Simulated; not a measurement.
# HfSi2: single-point calculation

- system: HfSi2 (6 atoms in the cell)
- method: DFT, PBEsol, dispersion d3bj, plane waves, PAW, no spin polarisation

The structure was built on a prototype by a generator; it need not be a known phase. Figures and captions count atoms from 1; the log counts them from 0 in places.

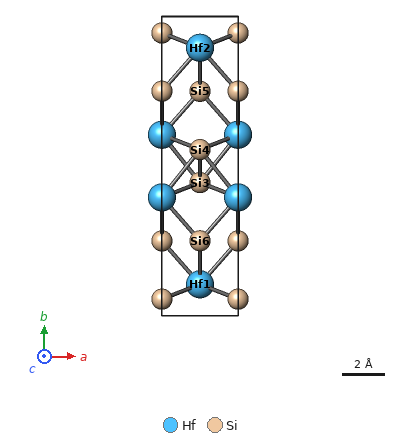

Figure 1. The structure (ball-and-stick view of the cell 2 times as large as that of the calculation, set on its symmetry axes, along the c axis; atoms are numbered from 1 in the order of the input).

The input:
```yaml
crystal:
  lattice:
    - [3.650273894, 0.0, 0.0]
    - [-1.825136947, 7.1716810493, 0.0]
    - [0.0, 0.0, 3.6356850702]
  atoms:
    - { symbol: Hf, position: [0.6046970432, 0.2093940863, 0.25] }
    - { symbol: Hf, position: [0.3953029568, 0.7906059137, 0.75] }
    - { symbol: Si, position: [0.9448208869, 0.8896417738, 0.25] }
    - { symbol: Si, position: [0.0551791131, 0.1103582262, 0.75] }
    - { symbol: Si, position: [0.2497892572, 0.4995785144, 0.25] }
    - { symbol: Si, position: [0.7502107428, 0.5004214856, 0.75] }
basis:
  ecutwfc: 420
kpoints:
  mp_grid: { grid: [10, 5, 10] }
hamiltonian:
  xc: pbesol
  dispersion: d3bj
scf:
  occupations: { method: gaussian, width: 0.1 }
  mixing: { preconditioner: local_kerker }
  lower_state_search: light
output:
  forces: true
  eigenvalues: true
  stress: true
```

Command:
```bash
dft run input.yaml --threads 4 --pin off --max-ram 10240MiB --backend cpu --events-out ev --progress --plain --runs-dir out
```

What the program printed:
```
Warning: crystal.symmetry: narrowed to the stabiliser of the k-point mesh — unitary ops 8 → 4; excluded 4 operations that carry a point of the 10×5×10 mesh (shift [0, 0, 0]) off the mesh (the run samples exactly the mesh kpoints.mp_grid names, as under crystal.symmetry.detect: false, and its converged state has the mesh's symmetry, not the crystal's; ε∞, the Born charges and the force constants of a linear response (`dielectric:` by the response, `phonons.method: dfpt`) are averaged over those of the crystal's operations that the state keeps within a tolerance, where `mesh_tensors`, `unaveraged_element` or `gamma_mean_max_change_ev_ang2` stands beside them; a row that `dielectric.field_direction` solves alone is averaged likewise, with nothing beside; a Γ-centred mesh of equal divisions is mapped onto itself by every operation and keeps the whole group, as does a half-shifted one under kpoints.further_shifts: images)
Engine: dft, x86_64-unknown-linux-gnu
Pseudopotentials: kind: paw
Pseudopotential: Hf, paw, valence charge 26, recommended cutoff 420 eV (normal), Hf.paw
Pseudopotential: Si, paw, valence charge 4, recommended cutoff 420 eV (normal), Si.paw
Functional definition: PBEsol
  exchange = pbesol_x
  correlation = pbesol_c
Crystal: 6 atoms, lattice volume = 95.177 Å³
Basis set: ecut = 420 eV, 1861 PW (Γ), exchange–correlation on 50×100×50 points (8 copies of the dense FFT grid, shifted against one another)
Bands: 41, of which v1, the nominal top of the filled ones, is band 34 counted from 1 (33 counted from 0)
Symmetry: 4 space group operations
k-points: 156 of 500
Non-local potential: Hf, projectors of the file, l = 0: 3, l = 1: 2, l = 2: 2, l = 3: 3
Non-local potential: Si, projectors of the file, l = 0: 2, l = 1: 2, l = 2: 2
PAW form: soft (Blöchl's): semilocal exchange-correlation on the pseudo side does not see the compensation charge
PAW frozen core: Hf, regenerated for the run's functional, and the local potential with it (the file was generated under x = pbe(κ = 0.804, μ = 0.2195149727645171), c = pbe(β = 0.06672455060314922))
PAW frozen core: Si, regenerated for the run's functional, and the local potential with it (the file was generated under x = pbe(κ = 0.804, μ = 0.2195149727645171), c = pbe(β = 0.06672455060314922))
PAW one-centre angular grid: Hf, 590 points (default); XC on 64 Gauss nodes
PAW one-centre angular grid: Si, 110 points (default); XC on 64 Gauss nodes
Initial density: superposition of atomic densities (neutral atoms: chi_scale 0, normalization atom), corrected by the library's trained network
Initial wavefunctions: pseudopotential atomic-orbital guess
Functional: x = pbesol(κ = 0.804, μ = 0.12345679012345678), c = pbesol(β = 0.046)
SCF iter   1: F=—  HF=-33688.769757 eV  |F-HF|=—  |Δ(HF+E_count)|=         —  Δρ=4.72e-3  dr2=7.23e-2  ethr=1.77e-3  ⟨swp⟩=6.5  Hψ=25109  notcnv=0
SCF iter   2: F=—  HF=-33688.758467 eV  |F-HF|=—  |Δ(HF+E_count)|=   1.13e-2  Δρ=2.02e-3  dr2=4.53e-3  ethr=1.06e-4  ⟨swp⟩=2.0  Hψ=8156  notcnv=0  defer=12
SCF iter   3: F=—  HF=-33688.757887 eV  |F-HF|=—  |Δ(HF+E_count)|=   5.80e-4  Δρ=9.00e-4  dr2=6.77e-4  ethr=6.66e-6  ⟨swp⟩=2.0  Hψ=7901  notcnv=0  defer=12
SCF iter   4: F=—  HF=-33688.757955 eV  |F-HF|=—  |Δ(HF+E_count)|=   6.84e-5  Δρ=2.74e-4  dr2=4.24e-5  ethr=9.96e-7  ⟨swp⟩=2.6  Hψ=11080  notcnv=0  defer=12
SCF iter   5: F=—  HF=-33688.757952 eV  |F-HF|=—  |Δ(HF+E_count)|=   2.70e-6  Δρ=8.46e-5  dr2=3.42e-6  ethr=6.24e-8  ⟨swp⟩=2.0  Hψ=11104  notcnv=0  defer=12
SCF iter   6: F=—  HF=-33688.757948 eV  |F-HF|=—  |Δ(HF+E_count)|=   4.40e-6  Δρ=3.47e-5  dr2=5.86e-7  ethr=5.03e-9  ⟨swp⟩=2.7  Hψ=12271  notcnv=0  defer=12
SCF iter   7: F=-33688.757947 eV  HF=-33688.757947 eV  |F-HF|=7.81e-9  |Δ(HF+E_count)|=   4.55e-7  Δρ=9.88e-6  dr2=4.66e-8  ethr=1.47e-10  ⟨swp⟩=8.1  Hψ=30252  notcnv=0
SCF 1 converged in 7 iterations: F = -33688.757947 eV  dr2 = 4.66e-8
  greatest PAW one-centre occupation: 0.998 electrons in one spin orbital (limit 2), on the Hf atom at site 1 (counted from 0), in its partial waves of l = 3
SCF converged after 7 iterations
Free energy (F): -33688.757947 eV
Harris-Foulkes:  -33688.757947 eV  (|F-HF|=7.81e-9)
Internal energy: -33688.750864 eV  (E = F + TS)
E sigma→0 (E₀):  -33688.754406 eV
Entropy (-TS):   -0.007083 eV (-1.181 meV/atom)
Fermi energy:    15.937005 eV
--- Per-component energies (eV) ---
  E_band       = 15.568554
  E_kinetic    = 1021.960047
  E_local      = -13011.936831  (includes V_loc(G=0)·N_el)
  E_nonlocal   = -2374.585985
  E_hartree    = 6138.865678
  E_xc         = -821.191060
  E_vxc        = -728.871674  (∫ρ·V_xc dr)
  E_paw        = -15609.358900  (= ΣΔE_a)
  E_vpaw       = 2831.271036  (= ΣTr[D̂ρ^β])
  E_aug_tail   = 0.000022  (compensation charges beyond the density's cutoff)
  E_ewald      = -9032.380744
  E_disp       = -2.751518  (pairwise vdW)
  E_core_change = 2.628426  (= ΣΔE_core)
  E_smearing   = -0.007083  (= −TS)
  E_closure    = -0.000000  (closes the sum)
  Σ components = -33688.757947   (vs F -33688.757947, Δ=0.00e0)
--- Forces (eV/Å), atoms counted from 1 ---
  atom   1  Hf     0.00068244     0.00002846    -0.00000000
  atom   2  Hf    -0.00068244    -0.00002846     0.00000000
  atom   3  Si     0.00064074     0.00059874    -0.00000000
  atom   4  Si    -0.00064074    -0.00059874     0.00000000
  atom   5  Si     0.00160165    -0.00137634     0.00000000
  atom   6  Si    -0.00160165     0.00137634    -0.00000000
  max |Σ_I F_I| component: 2.17e-19 eV/Å
--- Stress (GPa, compression-positive) ---
       -4.759500      -0.001674      -0.000000
       -0.001674      -4.772918       0.000000
       -0.000000       0.000000      -4.677486
  P = ⅓ Tr σ = -4.7366 GPa (-47.366 kbar)
--- Band table (eV; the first three rows and the last of 156) ---
  k-point 0: bands = ["-45.9182", "-45.9127", "-14.7683", "-14.6706", "-14.6510", "-14.6326", "-14.6251", "-14.5959", "3.0209", "4.0534", "4.0636", "4.0661", "4.0682", "4.0705", "4.0719", "4.0728", "4.0767", "4.0788", "4.0815", "4.0840", "4.0844", "4.0912", "4.0975", "5.1730", "7.2286", "12.0426", "12.7120", "12.7970", "12.9359", "13.2776", "13.3678", "13.3878", "13.4073", "15.9780", "17.0950", "17.2023", "17.6451", "17.7895", "17.9735", "18.4430", "18.4505"]
  k-point 1: bands = ["-45.9178", "-45.9125", "-14.7646", "-14.6688", "-14.6523", "-14.6502", "-14.6199", "-14.6090", "3.1468", "4.0548", "4.0628", "4.0665", "4.0689", "4.0708", "4.0715", "4.0727", "4.0778", "4.0788", "4.0803", "4.0843", "4.0858", "4.0908", "4.0960", "5.2610", "7.3699", "11.2537", "11.9044", "12.8742", "13.0016", "13.3082", "13.4042", "13.5245", "14.0227", "16.4184", "16.5424", "17.0018", "17.1631", "17.6365", "18.0445", "18.6270", "19.0668"]
  k-point 2: bands = ["-45.9165", "-45.9121", "-14.7557", "-14.6891", "-14.6642", "-14.6483", "-14.6415", "-14.6214", "3.5155", "4.0599", "4.0604", "4.0665", "4.0686", "4.0711", "4.0719", "4.0735", "4.0781", "4.0805", "4.0810", "4.0849", "4.0887", "4.0898", "4.0941", "5.5248", "7.7712", "9.9278", "10.6528", "12.9391", "13.1734", "13.3801", "13.3808", "13.7140", "14.7591", "15.7241", "16.2663", "16.7005", "17.2318", "17.3663", "18.7023", "18.8056", "19.2597"]
  k-point 155: bands = ["-45.9090", "-45.9090", "-14.7792", "-14.7792", "-14.7536", "-14.7536", "-14.6425", "-14.6425", "4.0543", "4.0543", "4.0723", "4.0723", "4.0741", "4.0741", "4.0779", "4.0779", "4.0807", "4.0807", "4.0837", "4.0837", "4.0906", "4.0906", "6.9482", "6.9482", "8.3823", "8.3823", "9.7215", "9.7215", "11.7192", "11.7192", "12.4505", "12.4505", "13.4488", "13.4488", "17.8714", "17.8714", "18.8181", "18.8181", "19.4054", "19.4054", "19.7997"]
```

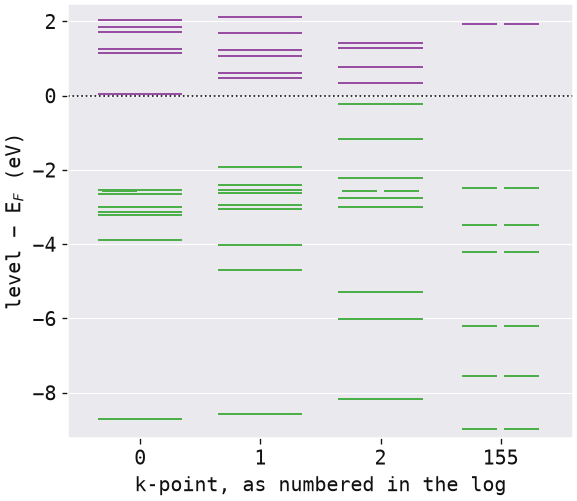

Figure 2. Kohn–Sham levels near the Fermi level (dotted) at the few k-points that the log prints; levels within 0.02 eV of each other stand side by side. The system is metallic on the full mesh.

Key numbers:

| quantity | value |
| --- | --- |
| outcome | converged |
| space group (tolerance 0.01 Å) | Cmcm (63) |
| electrons treated | 68 |
| free energy | −33688.7579 eV |
| Fermi energy | 15.937 eV |
| gap on the k-point mesh | none (metallic) |
| pressure | −4.74 GPa |
| largest force (length of the vector) | 0.002 eV/Å |
| hardware | 4 threads of Intel Xeon @ 2.80GHz (Skylake/Cascade Lake), 24 GiB of memory available, shared host |
| wall time | 7 s (CPU time 26 s) |
| peak memory | 0.77 GiB |

Remarks:

Settings chosen away from the usual ones: scf.mixing.preconditioner set to local_kerker; scf.lower_state_search set to light; hamiltonian.dispersion set to d3bj. The program warns: the k-point mesh lowers the symmetry that the run can use. Spin–orbit coupling is left out, which matters for Hf.
